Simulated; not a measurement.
## Run report: YbZn, density-of-states calculation

YbZn (2 atoms in the cell), computed with DFT PBE+U by linear response, scalar-relativistic, plane waves, PAW, no spin polarisation.

It belongs to a series of runs on one base structure; here: U by linear-response. Figures and captions count atoms from 1; the log counts them from 0 in places.

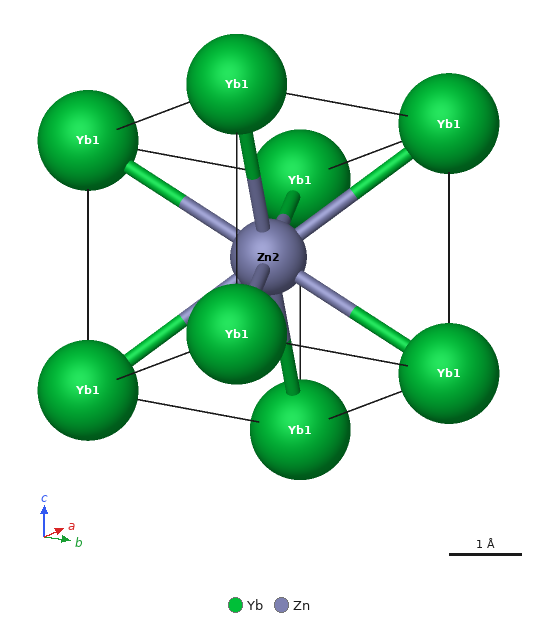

**Figure 1.** The structure as given in the input (ball-and-stick view of the cell of the calculation, seen at an oblique angle; atoms are numbered from 1 in the order of the input). Near neighbours in the crystal (not all of them lie inside the picture): Yb has 8 Zn at 3.14 Å; Zn has 8 Yb at 3.14 Å.

Input file
```yaml
crystal:
  lattice:
    - [3.6289993118, 0.0, 0.0]
    - [0.0, 3.6289993118, 0.0]
    - [0.0, 0.0, 3.6289993118]
  atoms:
    - { symbol: Yb, position: [0.0, 0.0, 0.0] }
    - { symbol: Zn, position: [0.5, 0.5, 0.5] }
basis:
  ecutwfc: 420
  ecutrho_ratio: 4
kpoints:
  mp_grid: { grid: [8, 8, 8] }
hamiltonian:
  xc: pbe
  hubbard:
    sites: [{ species: Yb, l: f, u_eff: linear-response }]
    lr: { qmesh: [2, 2, 2] }
    projectors: all-electron-atomic
scf:
  occupations: { method: gaussian, width: 0.05 }
output:
  forces: true
  stress: true
  eigenvalues: true
  populations: true
  hubbard: { sites: [{ species: Yb, l: f }] }
  dos: { projected: true, de: 0.02 }
  write_density: true
  write_potential: true
  elf: true
  volumetric_format: npy
```

Machine: 4 threads of Intel Xeon @ 2.90GHz (Ice Lake), 16 GiB of memory available, shared host.

Command:
```bash
dft run input.yaml --threads 4 --pin off --max-ram 6144MiB --backend cpu --events-out ev --progress --plain --runs-dir out
```

What the program printed
```
Warning: output.stress: scf.convergence.dr2_threshold = 1e-7 eV (the SCF's general default) is looser than the 2e-10 eV advised for a printed stress (1e-10 eV for each atom of the cell: 2). What an SCF threshold leaves in a stress goes as its square root, and in the free energy as the threshold itself, and one threshold admits the most on a small cell: of the crystals measured, under no hybrid functional and no lock of the moments, on runs that ended without the residual-converged pass, on stresses that held no estimate of that error, the worst erred by over 100 MPa in a component at 1e-7 eV an atom and by under 5 at 1e-10. Set scf.convergence.dr2_threshold to 2e-10 eV or tighter. The threshold is an SCF's pass mark: one that does not reach it within its budget of iterations ends unconverged, or closes short of it on a stop that the run arms, and scf.convergence.dr2_threshold's page says what that costs each kind of run
Yb: projections on atomic orbitals take those of the free atom [Kr 4d10] 4f14 5s2 5p6 5d0 6s2, of charge +0.00 (hamiltonian.pseudopotentials.projection_atoms); the dataset's partial waves leave at most 1.5e-4 of an orbital's norm unspanned inside its sphere
Zn: projections on atomic orbitals take those of the free atom [Ar] 3d10 4s2, of charge +0.00 (hamiltonian.pseudopotentials.projection_atoms); the dataset's partial waves leave at most 6.8e-7 of an orbital's norm unspanned inside its sphere
Engine: dft, x86_64-unknown-linux-gnu
Pseudopotentials: kind: paw
Pseudopotential: Yb, paw, valence charge 24, recommended cutoff 420 eV (normal), Yb.paw
Pseudopotential: Zn, paw, valence charge 12, recommended cutoff 420 eV (normal), Zn.paw
Functional definition: PBE
  parameter kappa = 0.804
  parameter beta = 0.06672455060314922
  exchange = pbe_x(kappa = kappa, mu = beta*pi^2/3)
  correlation = pbe_c(beta = beta)
davidson cushion auto → off  (block headroom 4 ≥ Hubbard manifold empty extent 1; pin scf.eigensolver.cushion to override)
LR-U cycle 1: input U_eff = [0.000] eV
Crystal: 2 atoms, lattice volume = 47.793 Å³
Basis set: ecut = 420 eV, 925 PW (Γ), exchange–correlation on 50×50×50 points (8 copies of the dense FFT grid, shifted against one another)
Bands: 22, of which v1, the nominal top of the filled ones, is band 18 counted from 1 (17 counted from 0)
Symmetry: 48 space group operations
Space group: Pm-3m (ITA 221), of the structure as read, at distance tolerance 3.6e-5 Å
k-points: 35 of 512
Non-local potential: Yb, projectors of the file, l = 0: 3, l = 1: 2, l = 2: 2, l = 3: 3
Non-local potential: Zn, projectors of the file, l = 0: 2, l = 1: 2, l = 2: 3, l = 3: 1
PAW form: soft (Blöchl's): semilocal exchange-correlation on the pseudo side does not see the compensation charge
PAW one-centre angular grid: Yb, 590 points (default); XC on 64 Gauss nodes
PAW one-centre angular grid: Zn, 590 points (default); XC on 64 Gauss nodes
Initial density: superposition of atomic densities (chi_scale 0.1, normalization cell)
Initial wavefunctions: pseudopotential atomic-orbital guess
Functional: x = pbe(κ = 0.804, μ = 0.2195149727645171), c = pbe(β = 0.06672455060314922)
iter 1 solved again at ethr=2.14e-3 eV; its pass at ethr=1.00e-1 eV (dr2=7.71e-1 eV) is discarded
SCF iter   1: F=—  HF=-17114.829528 eV  |F-HF|=—  |Δ(HF+E_count)|=         —  Δρ=4.08e-2  dr2=7.45e-1  ethr=2.14e-3  ⟨swp⟩=5.1  Hψ=4026  notcnv=0
preconditioner: auto → Kerker (q_TF=auto, 2.602 Å⁻¹)  [metal: Δε(μ)=0.035 eV  Ē_g=9.058 eV  σ=0.050 eV  W_gap=0.38  n_scr=18 (ndim 8)  ℏωp=31.3 eV  f_vac=0.000  D(μ)=1.86/eV (n_scr^D=18)]
SCF iter   2: F=—  HF=-17114.983440 eV  |F-HF|=—  |Δ(HF+E_count)|=   1.54e-1  Δρ=9.56e-2  dr2=3.80e0  ethr=2.07e-3  ⟨swp⟩=4.1  Hψ=2295  notcnv=0  recentre
SCF iter   3: F=—  HF=-17114.789650 eV  |F-HF|=—  |Δ(HF+E_count)|=   1.94e-1  Δρ=3.71e-2  dr2=6.47e-1  ethr=2.07e-3  ⟨swp⟩=4.1  Hψ=2115  notcnv=0
SCF iter   4: F=—  HF=-17114.700561 eV  |F-HF|=—  |Δ(HF+E_count)|=   8.91e-2  Δρ=2.11e-2  dr2=2.19e-1  ethr=1.80e-3  ⟨swp⟩=2.0  Hψ=1540  notcnv=0
SCF iter   5: F=—  HF=-17114.674881 eV  |F-HF|=—  |Δ(HF+E_count)|=   2.57e-2  Δρ=9.66e-3  dr2=3.24e-2  ethr=6.07e-4  ⟨swp⟩=3.0  Hψ=1696  notcnv=0  defer=1
SCF iter   6: F=—  HF=-17114.680030 eV  |F-HF|=—  |Δ(HF+E_count)|=   5.15e-3  Δρ=1.04e-2  dr2=4.15e-2  ethr=8.99e-5  ⟨swp⟩=4.1  Hψ=1984  notcnv=0  defer=2
SCF iter   7: F=—  HF=-17114.683851 eV  |F-HF|=—  |Δ(HF+E_count)|=   3.82e-3  Δρ=1.05e-2  dr2=4.88e-2  ethr=8.99e-5  ⟨swp⟩=2.3  Hψ=1463  notcnv=0  defer=2
SCF iter   8: F=—  HF=-17114.680606 eV  |F-HF|=—  |Δ(HF+E_count)|=   3.24e-3  Δρ=4.00e-3  dr2=7.27e-3  ethr=8.99e-5  ⟨swp⟩=2.0  Hψ=1488  notcnv=0  defer=1
iter 9 solved again at ethr=2.81e-7 eV; its pass at ethr=2.02e-5 eV (dr2=1.01e-4 eV) is discarded
SCF iter   9: F=—  HF=-17114.679882 eV  |F-HF|=—  |Δ(HF+E_count)|=   7.24e-4  Δρ=8.01e-4  dr2=2.08e-4  ethr=2.81e-7  ⟨swp⟩=5.0  Hψ=4017  notcnv=0  defer=1
eigensolver tolerance schedule calibrated: the retry pair's looser diagonalisation under-reported the residual by θ = 0.51 (0.28/decade); ethr = c·dr2/N_el runs at the constant in force after the calibration composes with the one it found (an armed cap, an earlier calibration), c = 1.3e-2
SCF iter  10: F=—  HF=-17114.679880 eV  |F-HF|=—  |Δ(HF+E_count)|=   2.23e-6  Δρ=6.75e-4  dr2=2.41e-4  ethr=7.56e-8  ⟨swp⟩=4.3  Hψ=2518  notcnv=0  defer=1
SCF iter  11: F=—  HF=-17114.679870 eV  |F-HF|=—  |Δ(HF+E_count)|=   9.92e-6  Δρ=8.23e-4  dr2=3.19e-4  ethr=7.56e-8  ⟨swp⟩=4.0  Hψ=1763  notcnv=0
SCF iter  12: F=—  HF=-17114.679843 eV  |F-HF|=—  |Δ(HF+E_count)|=   2.68e-5  Δρ=2.96e-4  dr2=3.51e-5  ethr=7.56e-8  ⟨swp⟩=3.7  Hψ=1687  notcnv=0
SCF iter  13: F=—  HF=-17114.679843 eV  |F-HF|=—  |Δ(HF+E_count)|=   1.32e-7  Δρ=1.85e-4  dr2=1.24e-5  ethr=1.28e-8  ⟨swp⟩=4.6  Hψ=2521  notcnv=0
SCF iter  14: F=—  HF=-17114.679842 eV  |F-HF|=—  |Δ(HF+E_count)|=   1.30e-6  Δρ=9.24e-5  dr2=2.96e-6  ethr=4.53e-9  ⟨swp⟩=2.3  Hψ=1416  notcnv=0
SCF iter  15: F=—  HF=-17114.679841 eV  |F-HF|=—  |Δ(HF+E_count)|=   3.10e-7  Δρ=9.47e-6  dr2=3.87e-8  ethr=1.08e-9  ⟨swp⟩=3.7  Hψ=2069  notcnv=0
SCF iter  16: F=—  HF=-17114.679841 eV  |F-HF|=—  |Δ(HF+E_count)|=  7.60e-10  Δρ=4.87e-6  dr2=1.08e-8  ethr=1.41e-11  ⟨swp⟩=5.0  Hψ=2553  notcnv=0
SCF iter  17: F=—  HF=-17114.679841 eV  |F-HF|=—  |Δ(HF+E_count)|=   1.19e-9  Δρ=1.20e-6  dr2=5.19e-10  ethr=3.93e-12  ⟨swp⟩=3.0  Hψ=1736  notcnv=0
SCF iter  18: F=-17114.679841 eV  HF=-17114.679841 eV  |F-HF|=3.64e-12  |Δ(HF+E_count)|=  4.73e-11  Δρ=1.07e-7  dr2=3.99e-12  ethr=1.00e-12  ⟨swp⟩=3.2  Hψ=1558  notcnv=0
SCF 1 converged in 18 iterations: F = -17114.679841 eV  dr2 = 3.99e-12
  greatest PAW one-centre occupation: 0.997 electrons in one spin orbital (limit 2), on the Yb atom at site 0 (counted from 0), in its partial waves of l = 0
LR-U reference ψ shed before the perturbed-orbit SCFs — 0.01 GiB of wavefunction and exchange-operator storage released
NSCF: frozen V_eff on 35 k-points
NSCF: frozen V_eff on 150 k-points
DFPT response loops at q = (0, 0, -0.5) (fractional): preconditioner auto → Kerker (q_TF=auto, 2.602 Å⁻¹) (partly filled bands, converged f_vac=0.000); β = 1.00, the filter's whole step (`scf.mixing.beta` (0.50) is not read by the response loops under this deck's `scf.mixing.preconditioner`; to damp them name `kerker` or `kerker_dos`, under which they read `scf.mixing.beta`, and type it under 1.00, their step now; both keys bind the ground state too); Broyden in place of MSR1
NSCF: frozen V_eff on 150 k-points
DFPT response loops at q = (0, -0.5, -0.5) (fractional): mixed as the last ones told, above
NSCF: frozen V_eff on 35 k-points
DFPT response loops at q = (0, 0, 0) (fractional): mixed as the last ones told, above
NSCF: frozen V_eff on 70 k-points
DFPT response loops at q = (-0.5, -0.5, -0.5) (fractional): mixed as the last ones told, above
LR-U cycle 1: largest |computed − input| of the U and V asked for = 8.2959 eV
LR-U result after 1 cycle(s), on the 2×2×2 q mesh at shift [0, 0, 0]:
  orbit [0]: n₀ = 13.7900, χ₀ = -0.6335 eV⁻¹, χ = -0.1012 eV⁻¹, U = 8.296 eV (written back: yes)
  q = [0.0000, 0.0000, 0.0000], weight 0.1250: sites [0] shifted on 35 pairs of k-points with 22 bands, 8 passes, the loops' stops and last bands leave some 2.7e-5 eV⁻¹ in χ
  q = [0.0000, 0.0000, -0.5000], weight 0.3750: sites [0] shifted on 75 pairs of k-points with 22 bands, 8 passes, the loops' stops and last bands leave some 2.6e-5 eV⁻¹ in χ
  q = [0.0000, -0.5000, -0.5000], weight 0.3750: sites [0] shifted on 75 pairs of k-points with 22 bands, 8 passes, the loops' stops and last bands leave some 2.6e-5 eV⁻¹ in χ
  q = [-0.5000, -0.5000, -0.5000], weight 0.1250: sites [0] shifted on 35 pairs of k-points with 22 bands, 7 passes, the loops' stops and last bands leave some 3.1e-5 eV⁻¹ in χ
SCF iter   1: F=—  HF=-17114.644810 eV  |F-HF|=—  |Δ(HF+E_count)|=         —  Δρ=5.57e-2  dr2=1.45e0  ethr=3.10e-3  ⟨swp⟩=5.5  Hψ=3384  notcnv=0
preconditioner: auto → Resta (q_TF=auto, 2.602 Å⁻¹)  ε∞=9.7  [insulator: Δε(μ)=0.096 eV  Ē_g=10.633 eV  σ=0.050 eV  W_gap=0.81  n_scr=18 (ndim 8)  ℏωp=31.3 eV  f_vac=0.000  D(μ)=0.75/eV (n_scr^D=0)  ε∞_Penn≈9.7]
SCF iter   2: F=—  HF=-17114.555279 eV  |F-HF|=—  |Δ(HF+E_count)|=   8.95e-2  Δρ=2.20e-2  dr2=1.07e-1  ethr=3.10e-3  ⟨swp⟩=3.3  Hψ=2089  notcnv=0  defer=5
SCF iter   3: F=—  HF=-17114.353215 eV  |F-HF|=—  |Δ(HF+E_count)|=   2.02e-1  Δρ=1.87e-2  dr2=1.95e-1  ethr=2.97e-4  ⟨swp⟩=3.0  Hψ=2270  notcnv=0  defer=5
SCF iter   4: F=—  HF=-17114.317610 eV  |F-HF|=—  |Δ(HF+E_count)|=   3.56e-2  Δρ=8.26e-3  dr2=3.80e-2  ethr=2.97e-4  ⟨swp⟩=3.0  Hψ=1889  notcnv=0  defer=5
SCF iter   5: F=—  HF=-17114.301139 eV  |F-HF|=—  |Δ(HF+E_count)|=   1.65e-2  Δρ=2.72e-3  dr2=2.11e-3  ethr=1.05e-4  ⟨swp⟩=2.5  Hψ=1422  notcnv=0  defer=5
SCF iter   6: F=—  HF=-17114.304594 eV  |F-HF|=—  |Δ(HF+E_count)|=   3.45e-3  Δρ=1.17e-3  dr2=6.00e-4  ethr=5.87e-6  ⟨swp⟩=2.5  Hψ=1725  notcnv=0  defer=5
SCF iter   7: F=—  HF=-17114.304714 eV  |F-HF|=—  |Δ(HF+E_count)|=   1.21e-4  Δρ=3.29e-4  dr2=2.99e-5  ethr=1.67e-6  ⟨swp⟩=2.0  Hψ=1363  notcnv=0  defer=5
SCF iter   8: F=—  HF=-17114.304743 eV  |F-HF|=—  |Δ(HF+E_count)|=   2.89e-5  Δρ=1.42e-4  dr2=7.29e-6  ethr=8.31e-8  ⟨swp⟩=2.1  Hψ=1384  notcnv=0  defer=5
SCF iter   9: F=—  HF=-17114.304743 eV  |F-HF|=—  |Δ(HF+E_count)|=   1.39e-8  Δρ=2.45e-5  dr2=2.23e-7  ethr=2.03e-8  ⟨swp⟩=2.0  Hψ=1362  notcnv=0  defer=5
SCF iter  10: F=-17114.304743 eV  HF=-17114.304743 eV  |F-HF|=6.38e-9  |Δ(HF+E_count)|=  6.04e-10  Δρ=7.24e-6  dr2=1.71e-8  ethr=2.78e-10  ⟨swp⟩=12.7  Hψ=7036  notcnv=0
SCF 2 converged in 10 iterations: F = -17114.304743 eV  dr2 = 1.71e-8
  greatest PAW one-centre occupation: 0.996 electrons in one spin orbital (limit 2), on the Yb atom at site 0 (counted from 0), in its partial waves of l = 0
SCF converged after 10 iterations
Free energy (F): -17114.304743 eV
Harris-Foulkes:  -17114.304743 eV  (|F-HF|=6.38e-9)
Internal energy: -17114.303693 eV  (E = F + TS)
E sigma→0 (E₀):  -17114.304218 eV
Entropy (-TS):   -0.001050 eV (-0.525 meV/atom)
Fermi energy:    11.170555 eV
--- Per-component energies (eV) ---
  E_band       = 42.737903
  E_kinetic    = 484.192802
  E_local      = -7615.524589  (includes V_loc(G=0)·N_el)
  E_nonlocal   = 1170.767425
  E_hartree    = 3299.993846
  E_xc         = -299.989155
  E_vxc        = -254.505610  (∫ρ·V_xc dr)
  E_hubbard    = 0.141412  (on-site DFT+U / exact-exchange correction)
  E_vhub       = -57.643565  (the Hubbard potential's part of the band-sum identity)
  E_paw        = -9184.500022  (= ΣΔE_a)
  E_vpaw       = -284.532761  (= ΣTr[D̂ρ^β])
  E_aug_tail   = -0.000345  (compensation charges beyond the density's cutoff)
  E_ewald      = -4969.385068
  E_smearing   = -0.001050  (= −TS)
  E_closure    = 0.000000  (closes the sum)
  Σ components = -17114.304743   (vs F -17114.304743, Δ=0.00e0)
--- Forces (eV/Å), atoms counted from 1 ---
  atom   1  Yb    -0.00000000     0.00000000    -0.00000000
  atom   2  Zn     0.00000000    -0.00000000    -0.00000000
  max |Σ_I F_I| component: 3.50e-29 eV/Å
--- Stress (GPa, compression-positive) ---
        0.529662      -0.000000       0.000000
        0.000000       0.529662       0.000000
        0.000000       0.000000       0.529662
  P = ⅓ Tr σ = 0.5297 GPa (5.297 kbar)
--- Band table (eV; the first three rows and the last of 35) ---
  k-point 0: bands = ["-39.1513", "-11.5945", "-11.5945", "-11.5945", "4.0556", "4.0556", "4.1922", "4.2221", "4.2221", "4.2221", "8.2183", "8.2183", "8.2183", "8.2291", "8.2291", "8.2291", "8.3235", "12.5818", "12.5818", "16.0435", "16.0435", "16.0435"]
  k-point 1: bands = ["-39.1503", "-11.6328", "-11.5909", "-11.5909", "4.0585", "4.0775", "4.2156", "4.2156", "4.2221", "4.4188", "8.1935", "8.2191", "8.2289", "8.2289", "8.2415", "8.2415", "8.3222", "12.2337", "12.6659", "15.4692", "15.4692", "15.6137"]
  k-point 2: bands = ["-39.1476", "-11.7245", "-11.5824", "-11.5824", "4.0658", "4.1277", "4.2003", "4.2003", "4.2223", "5.0718", "8.1384", "8.1954", "8.2423", "8.2423", "8.2862", "8.2862", "8.3193", "10.9545", "12.8868", "14.6480", "14.6480", "16.0201"]
  k-point 34: bands = ["-39.1273", "-11.7837", "-11.7837", "-11.7837", "4.1321", "4.1321", "4.1321", "4.3306", "4.3306", "7.7839", "8.2247", "8.2247", "8.2247", "8.3309", "8.3309", "8.3309", "10.1514", "10.1514", "10.1514", "11.1048", "16.5550", "16.5550"]
Occupation matrices written to [file]
--- Löwdin populations: 2 sites ---
  site symbol       q [e]
     0     Yb     24.8843
     1     Zn     10.8917
  spilling = 0.006222 (of n_electrons = 36.000000)
--- Occupation matrices: 1 shell (run DFT+U table (all-electron-atomic); ε = 5.46e-4) ---
  Yb0 f_4F: site group Oh (m-3m)
  Yb0 f_4F -      Tr n = 6.9829  λ = 0.996 0.997 0.997 0.997 0.998 0.998 0.998  [xyz 1.00 (A2u 1.00) A2u(1.00) | 3× z(x2-y2) 0.33 (T2u 1.00) T2u(1.00) | 3× z3 0.33 (T1u 1.00) T1u(1.00)]
  Tr n, λ and their labels are of the run-group-symmetrised matrices; stabiliser: 96 of 96 elements of G0×{1,Θ} (closed), max defect 5.5e-15 at τ = 1.2e-4
```

File populations.tsv
```
# site	symbol	l	j	q
# orbitals = lowdin
# n_electrons = 36.000000
# spilling = 0.006222
# projection_atom_Yb: [Kr 4d10] 4f14 5s2 5p6 5d0 6s2
# projection_atom_Zn: [Ar] 3d10 4s2
0	Yb	0_5S	-	1.959286
0	Yb	0_6S	-	0.744961
0	Yb	1_5P	-	5.974775
0	Yb	2_5D	-	2.246232
0	Yb	3_4F	-	13.959093
1	Zn	0_4S	-	0.943403
1	Zn	2_3D	-	9.948266
```

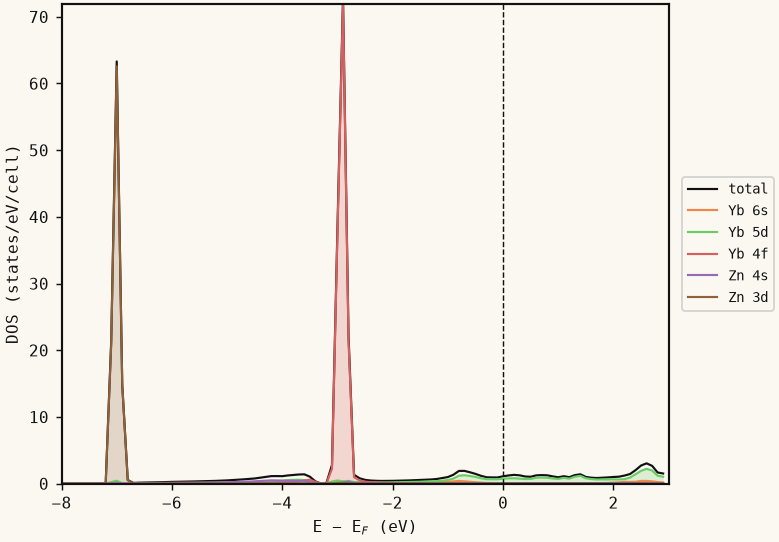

**Figure 2.** Density of states (projected on Löwdin-orthogonalised atomic shells), with energies from the Fermi level. There are states at the Fermi level: a metal at this level of theory.

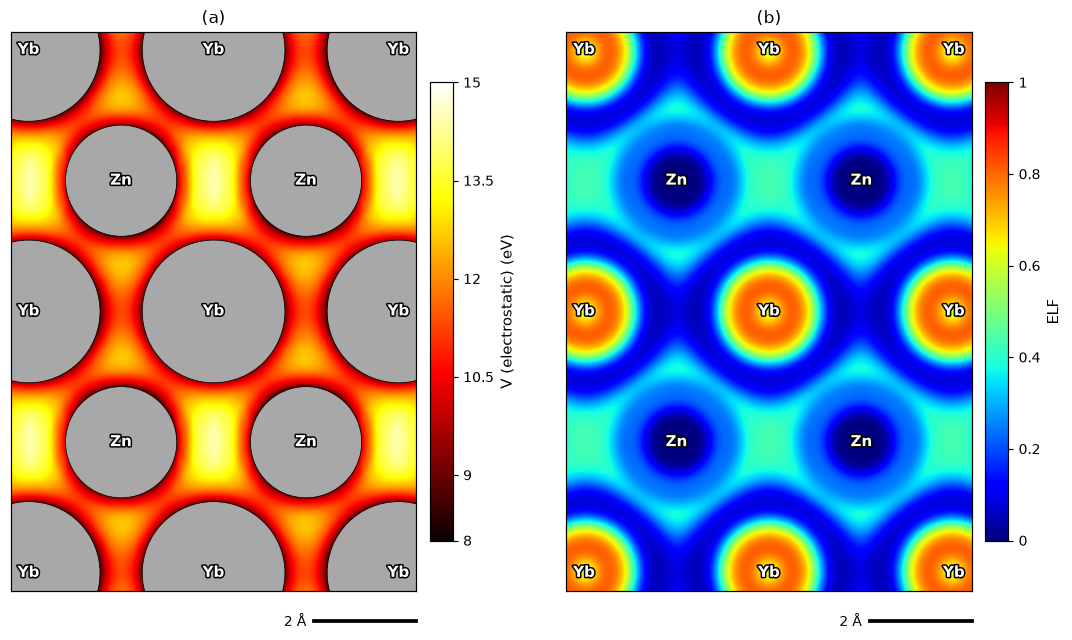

**Figure 3.** (a) electrostatic potential (local pseudopotential plus Hartree) felt by an electron; (b) ELF on the (101̄) plane of the conventional cell. Grey discs, where drawn, cover atomic cores. Atoms in the plane: Yb and Zn. Yb–Zn (3.14 Å): the ELF is about 0.15 at the midpoint; no shared electron pair. The strong features right at Yb lie inside the PAW spheres (semicore, d or f shells) and say nothing about bonding. Outside the cores the potential energy rises away from the atoms and is highest about 1.8 Å from the nearest atoms; outside the discs it spans about 6 eV, and its zero is arbitrary. Core electrons are frozen (PAW), so the fields are smoothed inside the atomic spheres.

Summary

| quantity | value |
| --- | --- |
| outcome | converged |
| space group (tolerance 0.01 Å) | Pm-3m (221) |
| electrons treated | 36 |
| free energy | −17114.3047 eV |
| Fermi energy | 11.171 eV |
| gap on the k-point mesh | none (metallic) |
| pressure | 0.53 GPa |
| largest force (length of the vector) | under 0.001 eV/Å |
| wall time | 12 s (CPU time 45 s) |
| peak memory | 0.57 GiB |

Notes

Warnings of the run: the SCF threshold is looser than advised for the printed stress. DFT+U on an f shell has many self-consistent states, and spin–orbit coupling is left out here.
